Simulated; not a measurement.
Run report: BNH3ClO, molecular dynamics (part 1 of 2)

System: BNH3ClO.
Method: RKS PBE0/STO-3G.

It belongs to a series of runs on one base structure; here: dynamics from the start. Figures and captions count atoms from 1; the log counts them from 0 in places.

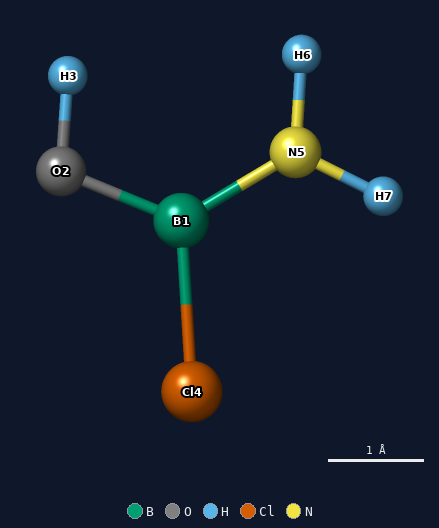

The starting structure (ball-and-stick view, seen on its broad side; atoms are numbered from 1 in the order of the input). Bond lengths as drawn: B–Cl 1.81 Å, B–N 1.40 Å, B–O 1.37 Å, H–N 1.03 Å and H–O 1.01 Å.

## Input
```yaml
crystal:
  periodic: [false, false, false]
  atoms:
    - { symbol: B, position_ang: [-0.083904, 0.008413, 0.007872] }
    - { symbol: O, position_ang: [0.043699, -0.259557, 1.342669] }
    - { symbol: H, position_ang: [-0.874031, -0.460013, 1.71746] }
    - { symbol: Cl, position_ang: [1.446821, 0.398237, -0.868896] }
    - { symbol: "N", position_ang: [-1.274012, 0.008931, -0.735289] }
    - { symbol: H, position_ang: [-2.209034, -0.199428, -0.346581] }
    - { symbol: H, position_ang: [-1.293139, 0.222017, -1.745135] }
basis:
  gaussian: { orbitals: STO-3G }
hamiltonian:
  xc: pbe0
md:
  timestep: 0.25
  n_steps: 100
  ensemble: nvt_langevin
  temperature: 700.0
  initial_velocities: maxwell_boltzmann
  seed: 131623
  friction: 0.001
```

Hardware: 1 thread of Arm Neoverse V2, 24 GiB of memory available, shared host.

Run as:
```bash
dft run input.yaml --threads 1 --pin off --max-ram 2048MiB --backend cpu --events-out ev --progress --plain --runs-dir out
```

## Log
```
Engine: dft, aarch64-unknown-linux-gnu
Functional definition: PBE0
  parameter a = 0.25
  parameter kappa = 0.804
  parameter beta = 0.06672455060314922
  exchange = (1 - a)*pbe_x(kappa = kappa, mu = beta*pi^2/3) + a*exact_x
  correlation = pbe_c(beta = beta)
383 factors; integrals over basis functions are off by at most 1.6e-5 eV
mean field evaluation 1: about -16585.8755 eV, gradient 2.1e1 eV
mean field evaluation 2: about -16586.1501 eV, gradient 2.1e1 eV
mean field evaluation 4: about -16587.4319 eV, gradient 9.3e-1 eV
mean field evaluation 8: about -16587.4120 eV, gradient 1.3e-2 eV
mean field -16587.41202548 eV, -609.5761485846 hartree, gradient 7.6e-5 eV, S^2 0.000000; 0 other end points of the search recorded, 0 dependent functions left out
the calculation of the forces begins
reference -16587.41204050 eV, -609.5761491366 hartree; 20, 20 occupied and 7, 7 virtual orbitals, 383 factors
md step     0: t =     0.00 fs  T =   600.0 K  F+E_penalty+E_count = -16587.41202548 eV  E_kin = 0.542892 eV  (20 SCF iters)
these checks for a lower state are left out or cut short: starts, cluster_reference, orbital_swaps, neighbouring_geometries, increment
383 factors; integrals over basis functions are off by at most 1.6e-5 eV
mean field evaluation 16: about -16587.4052 eV, gradient 4.9e-5 eV
mean field -16587.40515011 eV, -609.5758959194 hartree, gradient 2.1e-5 eV, S^2 0.000000; 0 other end points of the search recorded, 0 dependent functions left out
the calculation of the forces begins
reference -16587.40516513 eV, -609.5758964713 hartree; 20, 20 occupied and 7, 7 virtual orbitals, 383 factors
md step     1: t =     0.25 fs  T =   585.6 K  F+E_penalty+E_count = -16587.40515011 eV  E_kin = 0.529887 eV  (27 SCF iters)
[... from here on the SCF iterations and repeated set-up lines of each step are left out, up to the last step ...]
md step     2: t =     0.50 fs  T =   565.2 K  F+E_penalty+E_count = -16587.38626498 eV  E_kin = 0.511417 eV  (27 SCF iters)
md step     3: t =     0.75 fs  T =   534.5 K  F+E_penalty+E_count = -16587.35826179 eV  E_kin = 0.483629 eV  (27 SCF iters)
md step     4: t =     1.00 fs  T =   500.9 K  F+E_penalty+E_count = -16587.32437080 eV  E_kin = 0.453194 eV  (27 SCF iters)
md step     5: t =     1.25 fs  T =   460.5 K  F+E_penalty+E_count = -16587.28827583 eV  E_kin = 0.416658 eV  (27 SCF iters)
md step     6: t =     1.50 fs  T =   421.2 K  F+E_penalty+E_count = -16587.25355235 eV  E_kin = 0.381115 eV  (27 SCF iters)
md step     7: t =     1.75 fs  T =   384.6 K  F+E_penalty+E_count = -16587.22255995 eV  E_kin = 0.348008 eV  (21 SCF iters)
md step     8: t =     2.00 fs  T =   350.7 K  F+E_penalty+E_count = -16587.19751720 eV  E_kin = 0.317320 eV  (21 SCF iters)
md step     9: t =     2.25 fs  T =   327.7 K  F+E_penalty+E_count = -16587.18060667 eV  E_kin = 0.296513 eV  (20 SCF iters)
md step    10: t =     2.50 fs  T =   315.7 K  F+E_penalty+E_count = -16587.17225952 eV  E_kin = 0.285676 eV  (20 SCF iters)
md step    11: t =     2.75 fs  T =   324.3 K  F+E_penalty+E_count = -16587.17237198 eV  E_kin = 0.293470 eV  (20 SCF iters)
md step    12: t =     3.00 fs  T =   335.2 K  F+E_penalty+E_count = -16587.18070628 eV  E_kin = 0.303267 eV  (20 SCF iters)
md step    13: t =     3.25 fs  T =   346.9 K  F+E_penalty+E_count = -16587.19615115 eV  E_kin = 0.313855 eV  (20 SCF iters)
md step    14: t =     3.50 fs  T =   372.6 K  F+E_penalty+E_count = -16587.21686141 eV  E_kin = 0.337163 eV  (21 SCF iters)
md step    15: t =     3.75 fs  T =   393.6 K  F+E_penalty+E_count = -16587.24032680 eV  E_kin = 0.356158 eV  (20 SCF iters)
md step    16: t =     4.00 fs  T =   422.3 K  F+E_penalty+E_count = -16587.26398983 eV  E_kin = 0.382130 eV  (27 SCF iters)
md step    17: t =     4.25 fs  T =   439.9 K  F+E_penalty+E_count = -16587.28511243 eV  E_kin = 0.398048 eV  (22 SCF iters)
md step    18: t =     4.50 fs  T =   457.9 K  F+E_penalty+E_count = -16587.30071929 eV  E_kin = 0.414327 eV  (27 SCF iters)
md step    19: t =     4.75 fs  T =   479.6 K  F+E_penalty+E_count = -16587.30804689 eV  E_kin = 0.433945 eV  (27 SCF iters)
md step    20: t =     5.00 fs  T =   479.4 K  F+E_penalty+E_count = -16587.30463573 eV  E_kin = 0.433739 eV  (27 SCF iters)
md step    21: t =     5.25 fs  T =   463.5 K  F+E_penalty+E_count = -16587.28891073 eV  E_kin = 0.419394 eV  (26 SCF iters)
md step    22: t =     5.50 fs  T =   433.9 K  F+E_penalty+E_count = -16587.26166542 eV  E_kin = 0.392589 eV  (26 SCF iters)
md step    23: t =     5.75 fs  T =   383.5 K  F+E_penalty+E_count = -16587.22628228 eV  E_kin = 0.346988 eV  (27 SCF iters)
md step    24: t =     6.00 fs  T =   338.3 K  F+E_penalty+E_count = -16587.18817898 eV  E_kin = 0.306125 eV  (27 SCF iters)
md step    25: t =     6.25 fs  T =   294.3 K  F+E_penalty+E_count = -16587.15351383 eV  E_kin = 0.266314 eV  (19 SCF iters)
md step    26: t =     6.50 fs  T =   268.2 K  F+E_penalty+E_count = -16587.12836684 eV  E_kin = 0.242702 eV  (19 SCF iters)
md step    27: t =     6.75 fs  T =   251.7 K  F+E_penalty+E_count = -16587.11769765 eV  E_kin = 0.227756 eV  (19 SCF iters)
md step    28: t =     7.00 fs  T =   260.0 K  F+E_penalty+E_count = -16587.12401294 eV  E_kin = 0.235242 eV  (19 SCF iters)
md step    29: t =     7.25 fs  T =   284.0 K  F+E_penalty+E_count = -16587.14640580 eV  E_kin = 0.256934 eV  (20 SCF iters)
md step    30: t =     7.50 fs  T =   317.6 K  F+E_penalty+E_count = -16587.18038271 eV  E_kin = 0.287357 eV  (19 SCF iters)
md step    31: t =     7.75 fs  T =   357.6 K  F+E_penalty+E_count = -16587.21946563 eV  E_kin = 0.323584 eV  (19 SCF iters)
md step    32: t =     8.00 fs  T =   406.6 K  F+E_penalty+E_count = -16587.25854905 eV  E_kin = 0.367925 eV  (27 SCF iters)
md step    33: t =     8.25 fs  T =   445.8 K  F+E_penalty+E_count = -16587.29236170 eV  E_kin = 0.403334 eV  (27 SCF iters)
md step    34: t =     8.50 fs  T =   472.7 K  F+E_penalty+E_count = -16587.31594191 eV  E_kin = 0.427688 eV  (27 SCF iters)
md step    35: t =     8.75 fs  T =   493.7 K  F+E_penalty+E_count = -16587.32725528 eV  E_kin = 0.446693 eV  (27 SCF iters)
md step    36: t =     9.00 fs  T =   485.3 K  F+E_penalty+E_count = -16587.32627204 eV  E_kin = 0.439086 eV  (22 SCF iters)
md step    37: t =     9.25 fs  T =   484.7 K  F+E_penalty+E_count = -16587.31431448 eV  E_kin = 0.438535 eV  (26 SCF iters)
md step    38: t =     9.50 fs  T =   480.7 K  F+E_penalty+E_count = -16587.29319895 eV  E_kin = 0.434906 eV  (27 SCF iters)
md step    39: t =     9.75 fs  T =   454.5 K  F+E_penalty+E_count = -16587.26541440 eV  E_kin = 0.411277 eV  (27 SCF iters)
md step    40: t =    10.00 fs  T =   422.8 K  F+E_penalty+E_count = -16587.23409349 eV  E_kin = 0.382519 eV  (26 SCF iters)
md step    41: t =    10.25 fs  T =   392.6 K  F+E_penalty+E_count = -16587.20240958 eV  E_kin = 0.355192 eV  (19 SCF iters)
md step    42: t =    10.50 fs  T =   361.4 K  F+E_penalty+E_count = -16587.17335428 eV  E_kin = 0.327000 eV  (19 SCF iters)
md step    43: t =    10.75 fs  T =   336.1 K  F+E_penalty+E_count = -16587.14996048 eV  E_kin = 0.304129 eV  (20 SCF iters)
md step    44: t =    11.00 fs  T =   316.8 K  F+E_penalty+E_count = -16587.13385921 eV  E_kin = 0.286630 eV  (20 SCF iters)
md step    45: t =    11.25 fs  T =   301.6 K  F+E_penalty+E_count = -16587.12557148 eV  E_kin = 0.272917 eV  (20 SCF iters)
md step    46: t =    11.50 fs  T =   296.2 K  F+E_penalty+E_count = -16587.12603664 eV  E_kin = 0.267986 eV  (20 SCF iters)
md step    47: t =    11.75 fs  T =   308.9 K  F+E_penalty+E_count = -16587.13560427 eV  E_kin = 0.279501 eV  (20 SCF iters)
md step    48: t =    12.00 fs  T =   326.5 K  F+E_penalty+E_count = -16587.15316036 eV  E_kin = 0.295436 eV  (20 SCF iters)
md step    49: t =    12.25 fs  T =   353.1 K  F+E_penalty+E_count = -16587.17728688 eV  E_kin = 0.319525 eV  (20 SCF iters)
md step    50: t =    12.50 fs  T =   394.6 K  F+E_penalty+E_count = -16587.20577176 eV  E_kin = 0.357085 eV  (21 SCF iters)
md step    51: t =    12.75 fs  T =   434.1 K  F+E_penalty+E_count = -16587.23506220 eV  E_kin = 0.392761 eV  (27 SCF iters)
md step    52: t =    13.00 fs  T =   461.4 K  F+E_penalty+E_count = -16587.26103565 eV  E_kin = 0.417499 eV  (27 SCF iters)
md step    53: t =    13.25 fs  T =   494.1 K  F+E_penalty+E_count = -16587.27994556 eV  E_kin = 0.447064 eV  (27 SCF iters)
md step    54: t =    13.50 fs  T =   510.1 K  F+E_penalty+E_count = -16587.28862826 eV  E_kin = 0.461582 eV  (27 SCF iters)
md step    55: t =    13.75 fs  T =   500.7 K  F+E_penalty+E_count = -16587.28433068 eV  E_kin = 0.453019 eV  (22 SCF iters)
md step    56: t =    14.00 fs  T =   492.0 K  F+E_penalty+E_count = -16587.26570617 eV  E_kin = 0.445185 eV  (27 SCF iters)
md step    57: t =    14.25 fs  T =   455.3 K  F+E_penalty+E_count = -16587.23330395 eV  E_kin = 0.411969 eV  (27 SCF iters)
md step    58: t =    14.50 fs  T =   409.2 K  F+E_penalty+E_count = -16587.19093168 eV  E_kin = 0.370238 eV  (27 SCF iters)
md step    59: t =    14.75 fs  T =   357.2 K  F+E_penalty+E_count = -16587.14436487 eV  E_kin = 0.323179 eV  (27 SCF iters)
md step    60: t =    15.00 fs  T =   306.0 K  F+E_penalty+E_count = -16587.10123846 eV  E_kin = 0.276868 eV  (27 SCF iters)
md step    61: t =    15.25 fs  T =   273.9 K  F+E_penalty+E_count = -16587.06896971 eV  E_kin = 0.247855 eV  (20 SCF iters)
md step    62: t =    15.50 fs  T =   263.1 K  F+E_penalty+E_count = -16587.05288777 eV  E_kin = 0.238015 eV  (19 SCF iters)
md step    63: t =    15.75 fs  T =   261.8 K  F+E_penalty+E_count = -16587.05553921 eV  E_kin = 0.236865 eV  (19 SCF iters)
md step    64: t =    16.00 fs  T =   285.8 K  F+E_penalty+E_count = -16587.07572280 eV  E_kin = 0.258582 eV  (19 SCF iters)
md step    65: t =    16.25 fs  T =   322.9 K  F+E_penalty+E_count = -16587.11025875 eV  E_kin = 0.292209 eV  (19 SCF iters)
md step    66: t =    16.50 fs  T =   369.8 K  F+E_penalty+E_count = -16587.15271635 eV  E_kin = 0.334631 eV  (27 SCF iters)
md step    67: t =    16.75 fs  T =   416.8 K  F+E_penalty+E_count = -16587.19500765 eV  E_kin = 0.377084 eV  (26 SCF iters)
md step    68: t =    17.00 fs  T =   459.4 K  F+E_penalty+E_count = -16587.23019239 eV  E_kin = 0.415681 eV  (27 SCF iters)
md step    69: t =    17.25 fs  T =   480.4 K  F+E_penalty+E_count = -16587.25392951 eV  E_kin = 0.434686 eV  (27 SCF iters)
md step    70: t =    17.50 fs  T =   494.6 K  F+E_penalty+E_count = -16587.26525356 eV  E_kin = 0.447490 eV  (27 SCF iters)
md step    71: t =    17.75 fs  T =   490.1 K  F+E_penalty+E_count = -16587.26501526 eV  E_kin = 0.443469 eV  (26 SCF iters)
md step    72: t =    18.00 fs  T =   481.0 K  F+E_penalty+E_count = -16587.25487982 eV  E_kin = 0.435221 eV  (27 SCF iters)
md step    73: t =    18.25 fs  T =   461.5 K  F+E_penalty+E_count = -16587.23717006 eV  E_kin = 0.417584 eV  (22 SCF iters)
md step    74: t =    18.50 fs  T =   435.5 K  F+E_penalty+E_count = -16587.21476045 eV  E_kin = 0.394048 eV  (27 SCF iters)
md step    75: t =    18.75 fs  T =   408.5 K  F+E_penalty+E_count = -16587.19047198 eV  E_kin = 0.369575 eV  (27 SCF iters)
md step    76: t =    19.00 fs  T =   386.1 K  F+E_penalty+E_count = -16587.16674651 eV  E_kin = 0.349359 eV  (26 SCF iters)
md step    77: t =    19.25 fs  T =   365.0 K  F+E_penalty+E_count = -16587.14623414 eV  E_kin = 0.330262 eV  (19 SCF iters)
md step    78: t =    19.50 fs  T =   345.2 K  F+E_penalty+E_count = -16587.13112003 eV  E_kin = 0.312353 eV  (20 SCF iters)
md step    79: t =    19.75 fs  T =   337.0 K  F+E_penalty+E_count = -16587.12260270 eV  E_kin = 0.304934 eV  (20 SCF iters)
md step    80: t =    20.00 fs  T =   343.2 K  F+E_penalty+E_count = -16587.12160589 eV  E_kin = 0.310507 eV  (20 SCF iters)
md step    81: t =    20.25 fs  T =   348.3 K  F+E_penalty+E_count = -16587.12883224 eV  E_kin = 0.315129 eV  (20 SCF iters)
md step    82: t =    20.50 fs  T =   359.2 K  F+E_penalty+E_count = -16587.14430037 eV  E_kin = 0.324994 eV  (20 SCF iters)
md step    83: t =    20.75 fs  T =   380.2 K  F+E_penalty+E_count = -16587.16711585 eV  E_kin = 0.343977 eV  (20 SCF iters)
md step    84: t =    21.00 fs  T =   414.5 K  F+E_penalty+E_count = -16587.19567131 eV  E_kin = 0.375026 eV  (20 SCF iters)
md step    85: t =    21.25 fs  T =   445.9 K  F+E_penalty+E_count = -16587.22715698 eV  E_kin = 0.403435 eV  (26 SCF iters)
md step    86: t =    21.50 fs  T =   479.0 K  F+E_penalty+E_count = -16587.25824114 eV  E_kin = 0.433416 eV  (26 SCF iters)
md step    87: t =    21.75 fs  T =   498.7 K  F+E_penalty+E_count = -16587.28530708 eV  E_kin = 0.451217 eV  (27 SCF iters)
md step    88: t =    22.00 fs  T =   530.7 K  F+E_penalty+E_count = -16587.30534601 eV  E_kin = 0.480164 eV  (27 SCF iters)
md step    89: t =    22.25 fs  T =   538.1 K  F+E_penalty+E_count = -16587.31566042 eV  E_kin = 0.486879 eV  (27 SCF iters)
md step    90: t =    22.50 fs  T =   535.1 K  F+E_penalty+E_count = -16587.31384777 eV  E_kin = 0.484147 eV  (27 SCF iters)
md step    91: t =    22.75 fs  T =   519.8 K  F+E_penalty+E_count = -16587.29895590 eV  E_kin = 0.470308 eV  (27 SCF iters)
md step    92: t =    23.00 fs  T =   482.2 K  F+E_penalty+E_count = -16587.27202774 eV  E_kin = 0.436338 eV  (20 SCF iters)
md step    93: t =    23.25 fs  T =   438.0 K  F+E_penalty+E_count = -16587.23637014 eV  E_kin = 0.396346 eV  (27 SCF iters)
md step    94: t =    23.50 fs  T =   391.0 K  F+E_penalty+E_count = -16587.19688991 eV  E_kin = 0.353820 eV  (27 SCF iters)
md step    95: t =    23.75 fs  T =   347.9 K  F+E_penalty+E_count = -16587.15946446 eV  E_kin = 0.314806 eV  (27 SCF iters)
md step    96: t =    24.00 fs  T =   324.4 K  F+E_penalty+E_count = -16587.12980624 eV  E_kin = 0.293515 eV  (19 SCF iters)
md step    97: t =    24.25 fs  T =   308.9 K  F+E_penalty+E_count = -16587.11249101 eV  E_kin = 0.279539 eV  (20 SCF iters)
md step    98: t =    24.50 fs  T =   301.8 K  F+E_penalty+E_count = -16587.11006597 eV  E_kin = 0.273093 eV  (19 SCF iters)
md step    99: t =    24.75 fs  T =   317.3 K  F+E_penalty+E_count = -16587.12211934 eV  E_kin = 0.287081 eV  (19 SCF iters)
these checks for a lower state are left out or cut short: starts, cluster_reference, orbital_swaps, neighbouring_geometries, increment
383 factors; integrals over basis functions are off by at most 1.5e-5 eV
mean field evaluation 736: about -16587.1458 eV, gradient 2.8e-4 eV
mean field -16587.14575901 eV, -609.5663634723 hartree, gradient 1.6e-5 eV, S^2 0.000000; 0 other end points of the search recorded, 0 dependent functions left out
the calculation of the forces begins
reference -16587.14577404 eV, -609.5663640247 hartree; 20, 20 occupied and 7, 7 virtual orbitals, 383 factors
383 factors; integrals over basis functions are off by at most 1.5e-5 eV
mean field -16587.14575901 eV, -609.5663634723 hartree, gradient 1.6e-5 eV, S^2 0.000000; 1 other end points of the search recorded, 0 dependent functions left out
the calculation of the forces begins
reference -16587.14577404 eV, -609.5663640247 hartree; 20, 20 occupied and 7, 7 virtual orbitals, 383 factors
md step   100: t =    25.00 fs  T =   341.0 K  F+E_penalty+E_count = -16587.14575901 eV  E_kin = 0.308540 eV  (20 SCF iters)
```

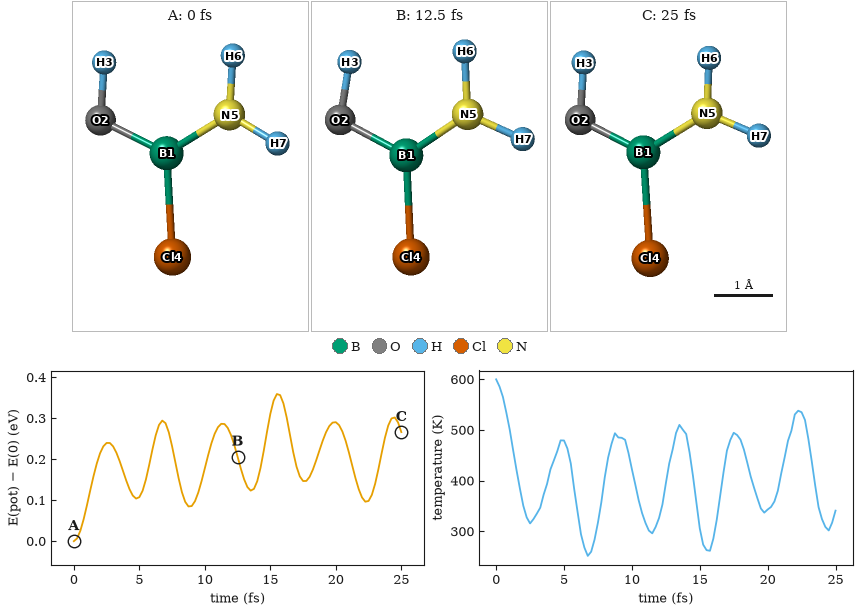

Frames of the molecular dynamics (ball-and-stick, seen at a tilt) above the curves, on which the letters mark them. The trajectory kept here has 101 frames over 25 fs. The temperature starts at 600 K, ranges from 252 to 600 K and averages 408 K over the second half. The potential energy ends 0.266 eV above its first value. After an unweighted best fit of the last frame on the first, the root-mean-square displacement is 0.08 Å, and H7 has moved furthest (0.14 Å).

```
Total energy: -16587.14577404 eV, -609.5663640247 hartree
Atom 0 at    -0.089144     0.085275     0.061315 Å, force     0.048773     0.004656    -2.948305 eV/Å
Atom 1 at     0.056824    -0.031364     1.371527 Å, force     0.865082     0.034053     1.729515 eV/Å
Atom 2 at    -0.823203    -0.194387     1.809595 Å, force    -0.560865    -0.045617     0.316814 eV/Å
Atom 3 at     1.463598     0.252878    -0.929136 Å, force    -0.830349    -0.059714     0.532302 eV/Å
Atom 4 at    -1.313559     0.046638    -0.650100 Å, force     3.515033     0.328685     0.086757 eV/Å
Atom 5 at    -2.182535    -0.031789    -0.227444 Å, force    -3.457146    -0.310448     2.116145 eV/Å
Atom 6 at    -1.425157    -0.050945    -1.639529 Å, force     0.419470     0.048384    -1.833228 eV/Å
Dipole moment:    -0.963647    -0.144897     0.242428 e Å
```

The PBE0/STO-3G dynamics run behind this (7 atoms in its input) took 92 s (wall time) on one thread of Arm Neoverse V2. The machine was shared with other jobs. The program was a development build.
